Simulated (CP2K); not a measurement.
**PM6 run of CH3NSSi (SMILES [H]/N=C1/[SiH2]S1)**

What is the vertical ionisation energy of CH3NSSi at PM6? 

The results are computed with CP2K 2026.2.

5 further runs of the same task are left out: 5 set aside as unsound or not needed.

## (1) The structure to begin with

The species is CH3NSSi (7 atoms), meant as a singlet with charge 0. As SMILES, `[H]/N=C1/[SiH2]S1`. The coordinates come from a GFN2-xTB relaxation.

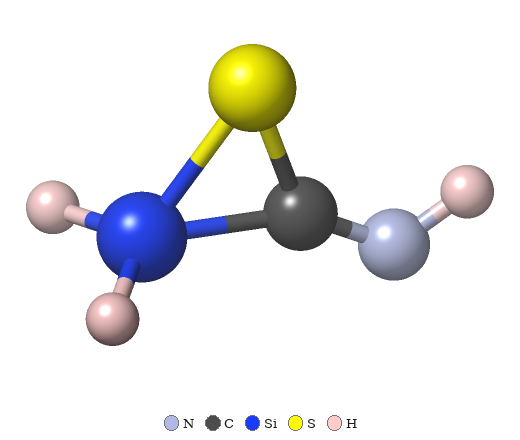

Viewed from a chosen angle; nitrogen light blue, carbon dark grey, silicon blue, sulfur yellow, hydrogen pink.

## (2) Energy and forces at PM6

Input file qs.inp:

```
&GLOBAL
   PROJECT_NAME qs
   RUN_TYPE ENERGY_FORCE
   PRINT_LEVEL MEDIUM
&END GLOBAL

&FORCE_EVAL
   METHOD Quickstep
   &DFT
      CHARGE 0
      MULTIPLICITY 1
      ! Quickstep
      &QS
         METHOD PM6
         EPS_DEFAULT 1.0E-10
         &SE
            &COULOMB
               CUTOFF [angstrom] 50
               RC_RANGE [angstrom] 0
            &END COULOMB
            &EXCHANGE
               CUTOFF [angstrom] 50
               RC_RANGE [angstrom] 0
            &END EXCHANGE
         &END SE
      &END QS
      &POISSON
         PERIODIC NONE
         POISSON_SOLVER ANALYTIC
      &END POISSON
      ! self-consistent field
      &SCF
         SCF_GUESS ATOMIC
         EPS_SCF 1.0E-06
         MAX_SCF 50
         &OT ON
            MINIMIZER DIIS
            PRECONDITIONER FULL_ALL
         &END OT
         &OUTER_SCF
            EPS_SCF 1.0E-06
            MAX_SCF 5
         &END OUTER_SCF
      &END SCF
      ! extra output
      &PRINT
         &MOMENTS
            PERIODIC F
            REFERENCE COM
            MAX_MOMENT 1
         &END MOMENTS
         &MO_CUBES
            NLUMO 5
            NHOMO -1
            WRITE_CUBE F
         &END MO_CUBES
         &HIRSHFELD OFF
         &END HIRSHFELD
      &END PRINT
   &END DFT
   ! structure
   &SUBSYS
      ! vacuum box
      &CELL
         ABC [angstrom] 16.6 14.2 14.7
         PERIODIC NONE
      &END CELL
      &COORD
         N      6.831700     8.208035     6.178310
         C      7.792280     7.651195     6.712950
         Si     9.514440     7.666815     7.373760
         S      8.156490     5.976635     7.344320
         H      5.985870     7.669325     6.009260
         H     10.614130     7.562395     6.438460
         H      9.742900     8.223365     8.690740
      &END COORD
   &END SUBSYS
   ! extra output
   &PRINT
      &FORCES ON
      &END FORCES
   &END PRINT
&END FORCE_EVAL
```

Launch:

```sh
$ OMP_NUM_THREADS=1 cp2k.psmp -i qs.inp -o qs.out
```

What it wrote:

```text
CP2K| version string:                                       CP2K version 2026.2
[...]
 GLOBAL| Method name                                                        CP2K
[...]
 GLOBAL| Run type                                                   ENERGY_FORCE
[...]
                             - Atoms:                                          7
[...]
                             - Spherical basis functions:                     29
[...]
 Number of electrons:                                                         22
[...]
     1 OT DIIS     0.15E+00    0.0     0.32317456       -18.0486277200 -1.80E+01
[...]
     7 OT DIIS     0.15E+00    0.0     0.00000069       -21.6479190387 -3.39E-10
  *** SCF run converged in     7 steps ***
  Core-core repulsion energy [eV]:                           1077.87166395511144
  Core Hamiltonian energy [eV]:                              -915.90189197660902
  Two-electron integral energy [eV]:                        -1502.07921327217855
  Electronic energy [eV]:                                   -1666.94149861269830
  Total energy [eV]:                                         -589.06983465758685
  Atomic reference energy [eV]:                               590.73350039684237
  Heat of formation [kcal/mol]:                                38.36504639604690
[...]
 SE_DIPOLE| Moment [Debye]         -2.63914693      -1.29120523      -0.64089178
 SE_DIPOLE| Derivative [a.u.]       0.00000000       0.00000000       0.00000000
 *** WARNING in qs_scf_post_se.F:140 :: Printing of MO cube files not ***
 *** implemented for Semi-Empirical method.                           ***
 ENERGY| Total FORCE_EVAL ( QS ) energy [hartree]            -21.647919038757191
 FORCES| Atomic forces [hartree/bohr]
 FORCES|   Atom     x               y               z               |f|
 FORCES|      1 -3.21577820E-02  3.08187349E-03 -1.33253895E-02   3.49454846E-02
 FORCES|      2  2.81324711E-02  1.53070132E-02  6.35634128E-03   3.26518554E-02
 FORCES|      3 -6.28164887E-03 -2.53950835E-02  5.18315351E-03   2.66689793E-02
 FORCES|      4  7.88981294E-03 -1.15818930E-02  6.44816622E-03   1.54262193E-02
 FORCES|      5 -7.44970343E-03  5.35283000E-03 -4.44836311E-03   1.01950382E-02
 FORCES|      6  5.49808338E-03  6.22710074E-03 -1.48847163E-03   8.43926847E-03
 FORCES|      7  4.36876687E-03  7.00815902E-03  1.27456325E-03   8.35613118E-03
 FORCES| Sum     0.00000000E+00 -7.49400542E-16  6.93889390E-18
 FORCES| Total atomic force                                       7.49432665E-16
[...]
```

Run time: 0.54 s. Hardware: 1 thread of Arm Neoverse V2, shared host.

## (3) The doublet cation at the same level

Input file job.inp:

```
&force_eval
    method QS
    &dft
        charge 1
        multiplicity 2
        uks T
        &qs
            method PM6
            eps_default 1.0E-10
            &se
                &coulomb
                    cutoff [angstrom] 50
                    rc_range [angstrom] 0
                &end coulomb
                &exchange
                    cutoff [angstrom] 50
                    rc_range [angstrom] 0
                &end exchange
            &end se
        &end qs
        &poisson
            periodic NONE
            poisson_solver ANALYTIC
        &end poisson
        &scf
            scf_guess ATOMIC
            eps_scf 1.0E-06
            max_scf 50
            &ot ON
                minimizer DIIS
                preconditioner FULL_ALL
            &end ot
            &outer_scf
                eps_scf 1.0E-06
                max_scf 10
            &end outer_scf
        &end scf
        &print
            &moments
                periodic F
                reference COM
                max_moment 1
            &end moments
            &mo_cubes
                nlumo 5
                nhomo -1
                write_cube F
            &end mo_cubes
            &hirshfeld OFF
            &end hirshfeld
        &end print
    &end dft
    &subsys
        &cell
            abc [angstrom] 16.6 14.2 14.7
            periodic NONE
        &end cell
        &coord
            N      6.831700     8.208035     6.178310
            C      7.792280     7.651195     6.712950
            Si     9.514440     7.666815     7.373760
            S      8.156490     5.976635     7.344320
            H      5.985870     7.669325     6.009260
            H     10.614130     7.562395     6.438460
            H      9.742900     8.223365     8.690740
        &end coord
    &end subsys
    &print
        &forces ON
        &end forces
    &end print
&end force_eval

&global
    project job
    run_type ENERGY_FORCE
    print_level MEDIUM
&end global
```

Launch:

```sh
$ OMP_NUM_THREADS=1 cp2k.psmp -i job.inp -o job.out
```

What it wrote:

```text
CP2K| version string:                                       CP2K version 2026.2
[...]
 GLOBAL| Method name                                                        CP2K
[...]
 GLOBAL| Run type                                                   ENERGY_FORCE
[...]
                             - Atoms:                                          7
[...]
                             - Spherical basis functions:                     29
[...]
 Number of electrons:                                                         11
[...]
     1 OT DIIS     0.15E+00    0.0     0.16718398       -17.6213709305 -1.76E+01
[...]
    41 OT DIIS     0.15E+00    0.0     0.00000097       -21.3378180184 -2.57E-07
  *** SCF run converged in    41 steps ***
  Core-core repulsion energy [eV]:                           1077.87166395511144
  Core Hamiltonian energy [eV]:                              -880.68282883981419
  Two-electron integral energy [eV]:                        -1555.64078375172699
  Electronic energy [eV]:                                   -1658.50322071567780
  Total energy [eV]:                                         -580.63155676056635
  Atomic reference energy [eV]:                               590.73350039684237
  Heat of formation [kcal/mol]:                               232.95637287658050
[...]
 SE_DIPOLE| Moment [Debye]         -0.76292826      -1.55391501       0.16154679
 SE_DIPOLE| Derivative [a.u.]       0.00000000       0.00000000       0.00000000
 *** WARNING in qs_scf_post_se.F:140 :: Printing of MO cube files not ***
 *** implemented for Semi-Empirical method.                           ***
 ENERGY| Total FORCE_EVAL ( QS ) energy [hartree]            -21.337818060038558
 FORCES| Atomic forces [hartree/bohr]
 FORCES|   Atom     x               y               z               |f|
 FORCES|      1  8.18179787E-03 -5.05482902E-02  1.80251746E-02   5.42860790E-02
 FORCES|      2 -2.97533909E-02  2.94034049E-02 -2.01366295E-02   4.64252985E-02
 FORCES|      3  3.53974177E-02 -1.67982889E-02  1.87691038E-02   4.34446654E-02
 FORCES|      4  4.82940691E-03  3.05029528E-03  9.59322482E-04   5.79204386E-03
 FORCES|      5 -1.98786828E-02  2.54996028E-02 -1.51784824E-02   3.57180360E-02
 FORCES|      6  1.41151624E-03  4.13113405E-03 -3.19367532E-03   5.40908575E-03
 FORCES|      7 -1.88065082E-04  5.26214205E-03  7.55186253E-04   5.31938095E-03
 FORCES| Sum     5.55111512E-16  1.38777878E-16  6.93889390E-16
 FORCES| Total atomic force                                       8.99383442E-16
[...]
```

It took 3 s on 1 thread of Arm Neoverse V2, shared host.

## (4) Results

Level: PM6.

| quantity | value |
| --- | --- |
| singlet CH3NSSi: total energy | -21.64792 Eh |
| singlet CH3NSSi: dipole moment | 3.01 D |
| singlet CH3NSSi: heat of formation at this unrelaxed shape | 38.4 kcal/mol |
| singlet CH3NSSi: largest force on an atom | 1.797 eV/Å |
| doublet cation: total energy | -21.33782 Eh |
| doublet cation: heat of formation at this unrelaxed shape | 233.0 kcal/mol |
| doublet cation: largest force on an atom | 2.792 eV/Å |
| vertical ionisation energy (to the doublet cation) | 8.438 eV |

In words: The vertical ionisation energy comes to 8.44 eV (814 kJ/mol). The largest force (singlet CH3NSSi) is 1.80 eV/Å: the shape isn't a stationary point for this species at this level.
